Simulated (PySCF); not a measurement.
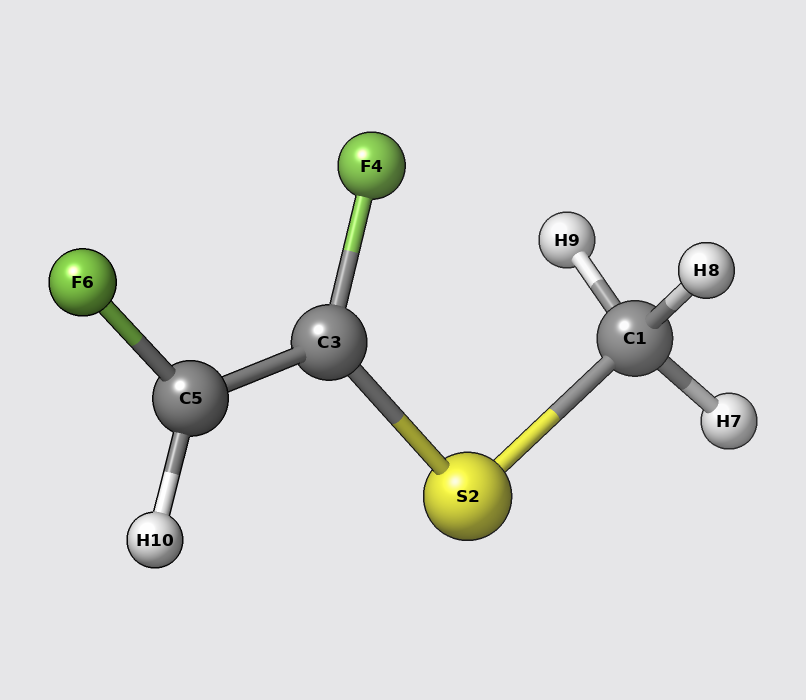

The geometry was computed by an optimisation with GFN2-xTB. No frequency run is at hand to confirm it as a minimum. Method: B3LYP/pcJ-1 indirect spin-spin coupling, non-relativistic, gas phase (PySCF 2.14.0). Isotopes: 13C, 19F, 1H, 33S.

Give the spin–spin coupling constants of these pairs, with the number of bonds between them: C3/F4, C5/F6, S2/F4, C3/F6, F4/C5, F6/H10, C1/F4, S2/F6, F4/H10, F4/F6.

```json
{"pair": "C3, F4", "bonds apart": "1", "J (Hz)": "−377.2"}
{"pair": "C5, F6", "bonds apart": "1", "J (Hz)": "−325.3"}
{"pair": "S2, F4", "bonds apart": "2", "J (Hz)": "−19.4"}
{"pair": "C3, F6", "bonds apart": "2", "J (Hz)": "15.3"}
{"pair": "F4, C5", "bonds apart": "2", "J (Hz)": "11.4"}
{"pair": "F6, H10", "bonds apart": "2", "J (Hz)": "78.4"}
{"pair": "C1, F4", "bonds apart": "3", "J (Hz)": "21.2"}
{"pair": "S2, F6", "bonds apart": "3", "J (Hz)": "−10.0"}
{"pair": "F4, H10", "bonds apart": "3", "J (Hz)": "17.0"}
{"pair": "F4, F6", "bonds apart": "3", "J (Hz)": "15.1"}
```

Density functionals are unreliable for couplings to fluorine, so those rows may be far off.

Time and hardware: the B3LYP/pcJ-1 indirect spin-spin coupling run behind this (10 atoms in its input) took 34 s of wall time on one thread (processor not recorded).
